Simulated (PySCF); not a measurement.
**Reaction-energy calculation, with input and output: AlH$_{3}$O**

The run: reaction-energy calculation of AlH$_{3}$O, SMILES [OH][AlH2]. Method and program: PBE0-D3(BJ)/def2-TZVPD reaction energy of separated species, gas phase (PySCF 2.14.0).

The geometry comes from this level: PBE0-D3(BJ)/def2-SVPD.

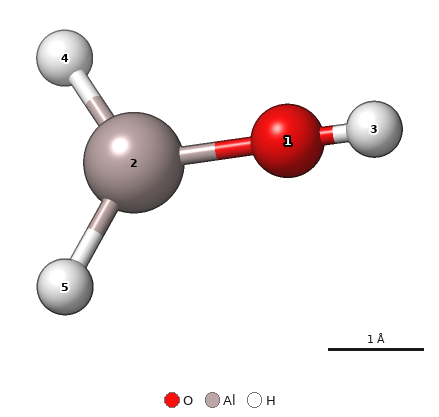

The input geometry (ball-and-stick view, seen at a tilt; atoms are numbered from 1 in the order of the input). Sticks mark near contacts. Bond lengths as drawn: Al–H 1.58 Å, Al–O 1.68 Å and H–O 0.95 Å.

## Input
```
{"job": {"kind": "react", "xc": "PBE0", "basis": "def2-TZVPD", "disp": "d3bj"}, "charge": 0, "multiplicity": 1}
-1 AlClH2 charge 0 multiplicity 1
Al     0.114700    -0.070920    -0.122830
Cl    -1.289110     0.909470     1.128160
H      0.610190     0.710040    -1.399570
H      0.570150    -1.518980     0.302330

-1 H2O charge 0 multiplicity 1
O     -0.005520     0.389280     0.007660
H     -0.760040    -0.205450    -0.003920
H      0.765600    -0.183790    -0.003740

+1 AlH3O charge 0 multiplicity 1
O     -0.786170    -0.604020     0.498840
Al     0.405170     0.301390    -0.264070
H     -1.456260    -1.120210     0.924850
H      1.159860     1.412070     0.573170
H      0.722410     0.003490    -1.785490

+1 ClH charge 0 multiplicity 1
Cl     0.644680     0.001540     0.007590
H     -0.643460     0.000390    -0.007290
```

The first line tells a small driver script what to run in PySCF; the rest is the geometry in Å.

Hardware: 1 CPU thread, shared host.

Run as:
```bash
OMP_NUM_THREADS=1 python <driver script> task.json out
```

## Log
```
species 1 (AlClH2)
coarse grid: 4488 points
cycle   1  E = -703.6120157919  dE = -1.118e-01  |g| = 2.576e-01  |ddm| = 1.452e+00
cycle   2  E = -703.6107131021  dE =  1.303e-03  |g| = 2.893e-01  |ddm| = 5.353e-01
cycle   3  E = -703.6318082455  dE = -2.110e-02  |g| = 2.559e-02  |ddm| = 2.818e-01
cycle   4  E = -703.6319183054  dE = -1.101e-04  |g| = 6.850e-03  |ddm| = 2.145e-02
cycle   5  E = -703.6319281974  dE = -9.892e-06  |g| = 1.728e-03  |ddm| = 5.585e-03
final grid: 34384 points
cycle   6  E = -703.6325315468  dE = -5.965e-06  |g| = 3.177e-03  |ddm| = 9.407e-03
cycle   7  E = -703.6325309985  dE =  5.483e-07  |g| = 3.223e-03  |ddm| = 4.794e-03
cycle   8  E = -703.6325333648  dE = -2.366e-06  |g| = 1.940e-04  |ddm| = 2.760e-03
cycle   9  E = -703.6325333770  dE = -1.220e-08  |g| = 9.785e-06  |ddm| = 2.040e-04
cycle  10  E = -703.6325333771  dE = -2.501e-11  |g| = 4.934e-06  |ddm| = 1.279e-05
converged SCF energy = -703.6325333771

species 2 (H2O)
coarse grid: 2328 points
cycle   1  E = -76.3044278711  dE = -5.290e-03  |g| = 6.571e-01  |ddm| = 9.011e-01
cycle   2  E = -76.1882100089  dE =  1.162e-01  |g| = 1.036e+00  |ddm| = 7.256e-01
cycle   3  E = -76.3820283448  dE = -1.938e-01  |g| = 3.132e-02  |ddm| = 4.396e-01
cycle   4  E = -76.3822106507  dE = -1.823e-04  |g| = 5.864e-03  |ddm| = 1.606e-02
cycle   5  E = -76.3822157896  dE = -5.139e-06  |g| = 7.850e-04  |ddm| = 2.507e-03
final grid: 21952 points
cycle   6  E = -76.3808944519  dE = -1.510e-05  |g| = 3.445e-03  |ddm| = 9.270e-03
cycle   7  E = -76.3808924905  dE =  1.961e-06  |g| = 4.747e-03  |ddm| = 3.315e-03
cycle   8  E = -76.3808961988  dE = -3.708e-06  |g| = 2.518e-04  |ddm| = 1.963e-03
cycle   9  E = -76.3808962094  dE = -1.061e-08  |g| = 2.394e-05  |ddm| = 1.100e-04
cycle  10  E = -76.3808962095  dE = -1.115e-10  |g| = 3.293e-06  |ddm| = 1.510e-05
converged SCF energy = -76.3808962095

species 3 (AlH3O)
coarse grid: 4576 points
cycle   1  E = -319.2139077713  dE = -2.491e-02  |g| = 8.031e-01  |ddm| = 1.810e+00
cycle   2  E = -318.8836127298  dE =  3.303e-01  |g| = 1.506e+00  |ddm| = 9.735e-01
cycle   3  E = -319.3277726964  dE = -4.442e-01  |g| = 8.300e-02  |ddm| = 6.755e-01
cycle   4  E = -319.3293994688  dE = -1.627e-03  |g| = 1.638e-02  |ddm| = 6.688e-02
cycle   5  E = -319.3294457603  dE = -4.629e-05  |g| = 2.334e-03  |ddm| = 1.136e-02
cycle   6  E = -319.3294471441  dE = -1.384e-06  |g| = 4.992e-04  |ddm| = 2.633e-03
final grid: 39216 points
cycle   7  E = -319.3296055875  dE = -1.168e-05  |g| = 4.290e-03  |ddm| = 2.116e-02
cycle   8  E = -319.3296004080  dE =  5.180e-06  |g| = 6.912e-03  |ddm| = 4.674e-03
cycle   9  E = -319.3296085433  dE = -8.135e-06  |g| = 1.904e-04  |ddm| = 2.854e-03
cycle  10  E = -319.3296085499  dE = -6.634e-09  |g| = 1.575e-05  |ddm| = 1.637e-04
cycle  11  E = -319.3296085500  dE = -7.554e-11  |g| = 7.176e-06  |ddm| = 3.241e-05
converged SCF energy = -319.3296085500

species 4 (ClH)
coarse grid: 2248 points
cycle   1  E = -460.6537835280  dE = -4.645e-02  |g| = 1.882e-01  |ddm| = 7.411e-01
cycle   2  E = -460.6558521915  dE = -2.069e-03  |g| = 1.902e-01  |ddm| = 3.151e-01
cycle   3  E = -460.6653813647  dE = -9.529e-03  |g| = 1.506e-02  |ddm| = 1.513e-01
cycle   4  E = -460.6654034221  dE = -2.206e-05  |g| = 2.693e-03  |ddm| = 7.323e-03
cycle   5  E = -460.6654049699  dE = -1.548e-06  |g| = 1.111e-03  |ddm| = 2.553e-03
final grid: 17120 points
cycle   6  E = -460.6658902399  dE = -4.429e-06  |g| = 2.164e-03  |ddm| = 7.337e-03
cycle   7  E = -460.6658902694  dE = -2.950e-08  |g| = 1.795e-03  |ddm| = 2.512e-03
cycle   8  E = -460.6658908870  dE = -6.177e-07  |g| = 1.533e-04  |ddm| = 1.363e-03
cycle   9  E = -460.6658908939  dE = -6.901e-09  |g| = 2.147e-05  |ddm| = 1.086e-04
cycle  10  E = -460.6658908940  dE = -1.037e-10  |g| = 4.934e-06  |ddm| = 1.681e-05
converged SCF energy = -460.6658908940

Reaction energy = 11.446 kcal/mol
```

## Key numbers

| quantity | value |
| --- | --- |
| outcome | converged |
| wall time | 5.1 s |
| peak memory | 0.39 GiB |

Hardware: one thread of Arm Neoverse N1. The machine was shared with other jobs.
